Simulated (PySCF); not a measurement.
# CH$_{5}$FOSn: single-point calculation

System: CH$_{5}$FOSn, SMILES [CH3][SnH]([OH])[F].
Method: HF/def2-SVP, RHF, core potentials def2-svp (PySCF 2.14.0).

The geometry comes from this level: PBE0-D4/def2-TZVP.

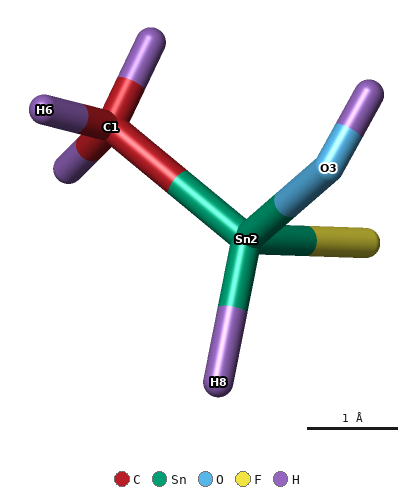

**Figure 1.** The structure as given in the input (stick view, seen at a tilt; atoms are numbered from 1 in the order of the input). Sticks mark near contacts.

**Input (calc.py)**
```python
from pyscf import gto, scf

mol = gto.M(
    atom=[
    ('C', (-0.348000, 1.320900, -0.172600)),
    ('Sn', (-0.271200, -0.757400, 0.237600)),
    ('O', (1.527400, -1.346400, 0.725000)),
    ('F', (-0.613200, -1.596000, -1.464600)),
    ('H', (-1.361700, 1.603400, -0.455800)),
    ('H', (-0.043600, 1.885400, 0.708500)),
    ('H', (0.329800, 1.539100, -0.997600)),
    ('H', (-1.308700, -1.477000, 1.371800)),
    ('H', (2.177700, -1.218400, 0.030600)),
],
    max_memory=1860,
    ecp={'Sn': 'def2-svp'},
    verbose=3,
    basis='def2-svp',
)

calc0 = scf.RHF(mol)
calc0.conv_tol = 1e-12
calc0.kernel()

etot = calc0.e_tot
print(f'total energy: {etot:.8f} hartree')
```

Hardware: 1 thread of Arm Neoverse V2, 24 GiB of memory available, shared host.

Launched with:
```bash
OMP_NUM_THREADS=1 python calc.py
```

**Log**
```
converged SCF energy = -428.285352913775
total energy: -428.28535291 hartree
```

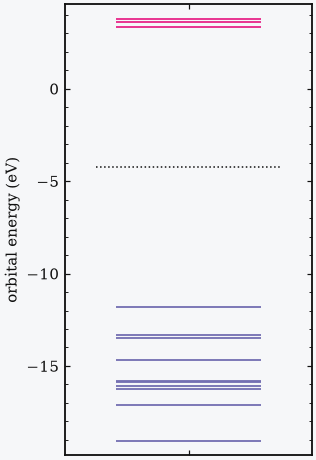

**Figure 2.** Orbital energies near the frontier; the dotted line parts filled from empty levels, and levels within 0.02 eV of each other stand side by side. Highest filled −11.83 eV, lowest empty 3.35 eV, 15.18 eV apart.

**Summary**

| quantity | value |
| --- | --- |
| outcome | converged |
| total energy | −428.285353 hartree |
| basis functions | 93 |
| HOMO | −11.83 eV |
| LUMO | 3.35 eV |
| dipole moment | 3.23 D |
| wall time | 2 s |
| peak memory | 0.17 GiB |
